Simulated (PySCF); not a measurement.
**Atomic calculation for Ru**

Ru, configuration 1s2 2s2 2p6 3s2 3p6 3d10 4s2 4p6 4d6 5s1 5p1, multiplicity 7. Computed at this level: unrestricted LC-wPBE, x2c-QZVPPall, spin-free X2C-1e, Gaussian nucleus (PySCF).

## Input
```python
from pyscf import gto, scf, dft, mp, cc
import basis_set_exchange as bse
mol = gto.M(atom="Ru 0 0 0", charge=0, spin=6, symmetry="D2h",
            basis=gto.basis.parse(bse.get_basis("x2c-QZVPPall", elements=["Ru"], fmt="nwchem")),
            nucmod="G")
mf = dft.UKS(mol, xc="LC_WPBE").sfx2c1e()
mf.irrep_nelec = {'Ag': (9, 6), 'B1g': (2, 2), 'B2g': (2, 1), 'B3g': (2, 1), 'B1u': (4, 3), 'B2u': (3, 3), 'B3u': (3, 3)}
mf.kernel()
```

The script is an equivalent of what the driver set up; the driver started from orbitals of its own, so the log can be shorter than this script's would be, and it computed the properties (radii, ⟨L²⟩, response) afterwards. It held the occupations shell by shell, which the script's counts by irreducible representation don't always enforce.

Hardware: 1 CPU thread, shared host.

## Log (extracts)
```
damping factor = 0
level_shift factor = 0
DIIS = <class 'pyscf.scf.diis.CDIIS'>
diis_start_cycle = 1
diis_space = 10
diis_damp = 0
SCF conv_tol = 1e-09
SCF conv_tol_grad = None
number electrons alpha = 25  beta = 19
XC functionals = LC_WPBE
    O. A. Vydrov and G. E. Scuseria.,  J. Chem. Phys. 125, 234109 (2006)
cycle= 1 E= -4529.84031091932  delta_E= -0.022  |g|= 0.0454  |ddm|= 0.229
cycle= 2 E= -4529.84090862108  delta_E= -0.000598  |g|= 0.0134  |ddm|= 0.0585
cycle= 3 E= -4529.84098572081  delta_E= -7.71e-05  |g|= 0.00323  |ddm|= 0.023
cycle= 4 E= -4529.84101067643  delta_E= -2.5e-05  |g|= 0.0011  |ddm|= 0.0169
cycle= 5 E= -4529.84101230218  delta_E= -1.63e-06  |g|= 0.00058  |ddm|= 0.00435
cycle= 6 E= -4529.84101251566  delta_E= -2.13e-07  |g|= 8.5e-05  |ddm|= 0.00154
cycle= 7 E= -4529.84101254471  delta_E= -2.9e-08  |g|= 2.27e-05  |ddm|= 0.000883
cycle= 8 E= -4529.84101254715  delta_E= -2.44e-09  |g|= 3.36e-06  |ddm|= 0.000299
cycle= 9 E= -4529.84101254718  delta_E= -3.64e-11  |g|= 6.02e-07  |ddm|= 3.02e-05
converged SCF energy = -4529.84101254718  <S^2> = 12.001204  2S+1 = 7.0003441
```

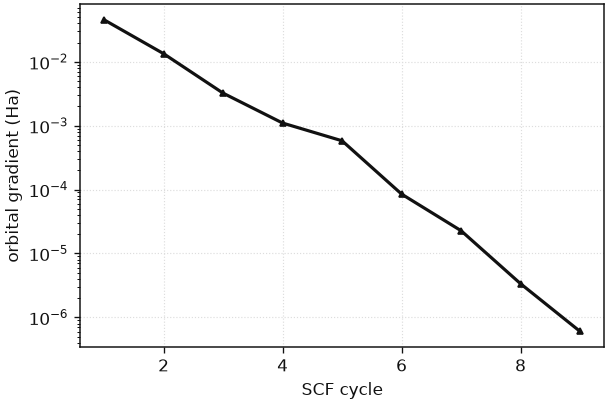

**Figure 1.** Convergence: orbital gradient against the SCF cycle. The residual falls at every step. It goes from 0.045 to 6.0×10⁻⁷ in 9 steps.

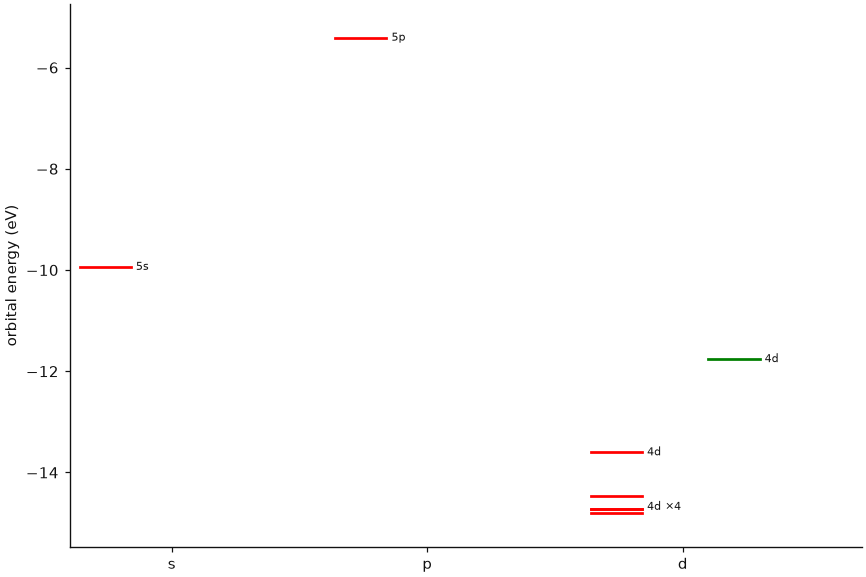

**Figure 2.** Orbital energies of the mean field, from the top down to −14.8 eV, by angular momentum, α spin at the left of each column and β at the right; ×n counts the orbitals under one label. The highest filled orbital is 5p α at −5.41 eV, the lowest empty one d β at −1.84 eV.

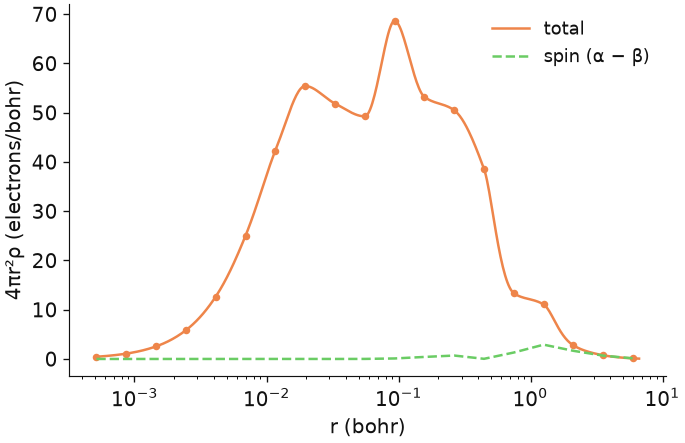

**Figure 3.** Spherically averaged radial density 4πr²ρ of the mean field and its spin part; markers are the stored points, which are sparse, and the line is a monotone interpolation between them. The largest stored value is 68.6 electrons/bohr at r = 0.093 bohr. Root-mean-square radii of the shells: 3p 0.434, 4s 1.08, 4p 1.20, 4d 1.74, 5s 3.33, 5p 4.30 bohr.

## Results in brief

- outcome: converged
- total energy: −4529.8410 hartree
- ⟨S²⟩: 12.001
- ⟨L²⟩: 8.04
- SCF iterations: 9
- CPU time: 14 s (integrals apart)

## Notes

Radii and densities are those of the two-component orbitals, without the picture-change correction, so the innermost s shells come out slightly too small (about 1 % for 1s near Z = 40, more for heavier atoms). This is not the ground configuration of the species. ⟨L²⟩ departs from that of the intended term, so the determinant mixes terms.
